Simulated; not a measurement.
# Electron bands of 1T-CdI₂ bilayer

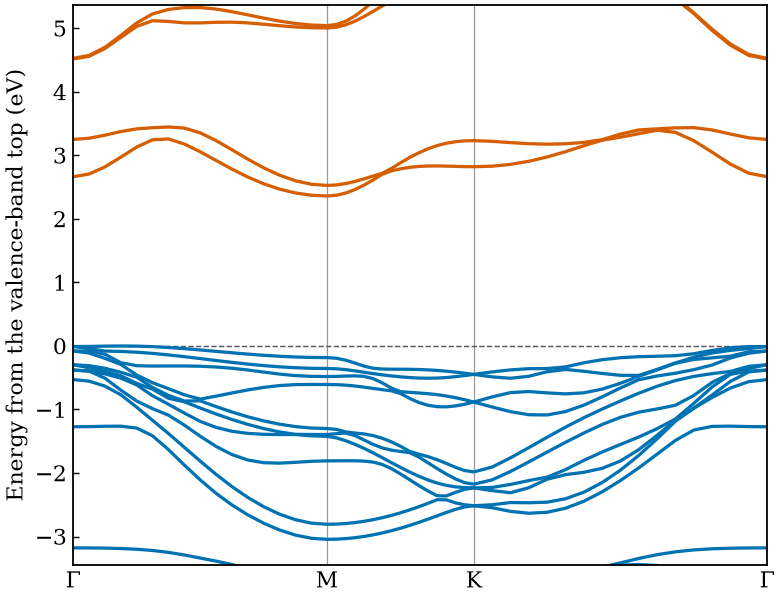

1T-CdI₂ bilayer, with a = 4.243 Å in the plane. These bands were taken from a PBE calculation by the program (a plane-wave cutoff of 420 eV and 12 × 12 × 1 k-points). Zero is the top of the valence band.

Along this path the valence-band top lies between Γ and M (about 19 % of the way from Γ) and the conduction-band bottom at M. The gap between them is 2.36 eV and indirect; the smallest vertical gap is 2.54 eV, at M. Gaps from PBE tend to fall short of measured ones, often by a third or more. Spin–orbit coupling is left out.

| point | highest filled (eV) | lowest empty (eV) | difference (eV) |
| --- | --- | --- | --- |
| Γ | −0.01 | 2.66 | 2.67 |
| M | −0.18 | 2.36 | 2.54 |
| K | −0.45 | 2.82 | 3.27 |

Run time: 45 s on 4 threads of Intel Xeon Platinum 8488C (Sapphire Rapids), shared host (SCF, bands and DOS, PBE-D3(BJ), CdI2, 6 atoms, k-mesh 12×12×1, cutoff 420 eV).
